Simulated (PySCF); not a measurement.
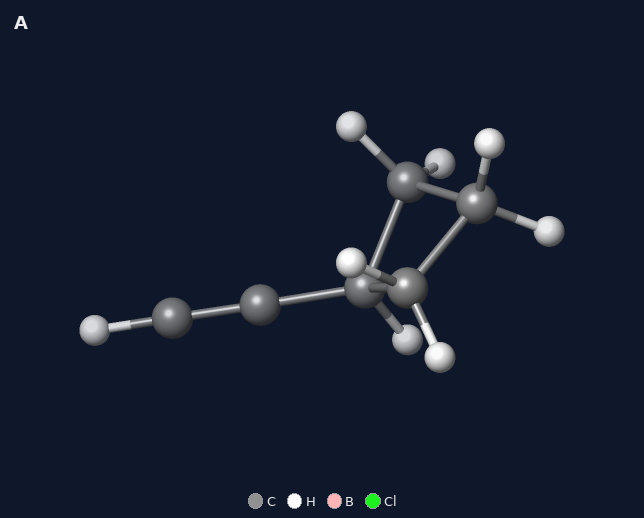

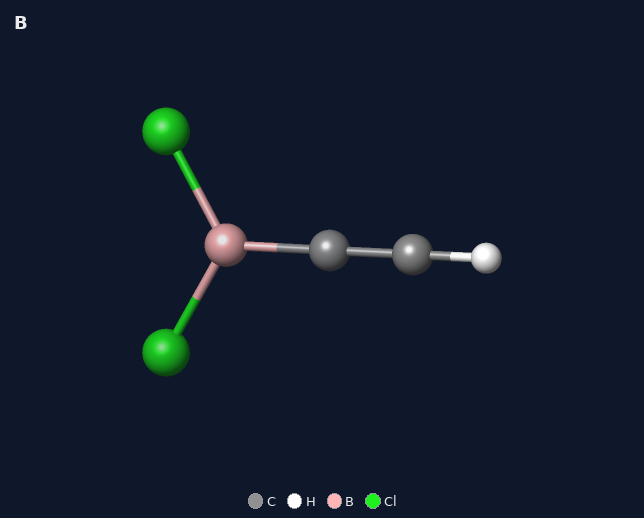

Two related species, optimised with PBE0-D3(BJ)/def2-SVP; properties computed with PySCF 2.14.0. Both: charge 0, singlet.

> Identify both.

A is C6H8 (C#CC1CCC1), B is C2HBCl2 (C#CB(Cl)Cl).

Compare them. With B3LYP/def2-SVPD: dipole moment (D), HOMO–LUMO gap (eV), HOMO energy (Kohn–Sham orbital) (eV), lowest vertical singlet excitation (eV), mean static polarisability (bohr³).

| quantity | A | B |
| --- | --- | --- |
| dipole moment (D) | 0.87 | 1.74 |
| HOMO–LUMO gap (eV) | 7.72 | 5.76 |
| HOMO energy (Kohn–Sham orbital) (eV) | −7.33 | −8.37 |
| lowest vertical singlet excitation (eV) | 6.34 | 4.37 |
| mean static polarisability (bohr³) | 69.5 | 65.6 |

Each is one conformer, and no frequency run is at hand to confirm it as a minimum.

Wall-clock times with 6 to 14 atoms in the input: TDDFT B3LYP/def2-SVPD (2 runs), 20 to 49 s each; PBE0-D3(BJ)/def2-SVP geometry optimisation (2 runs), 24 to 46 s each. They ran on one thread (processor not recorded). The times give a sense of scale, and aren't a controlled comparison.
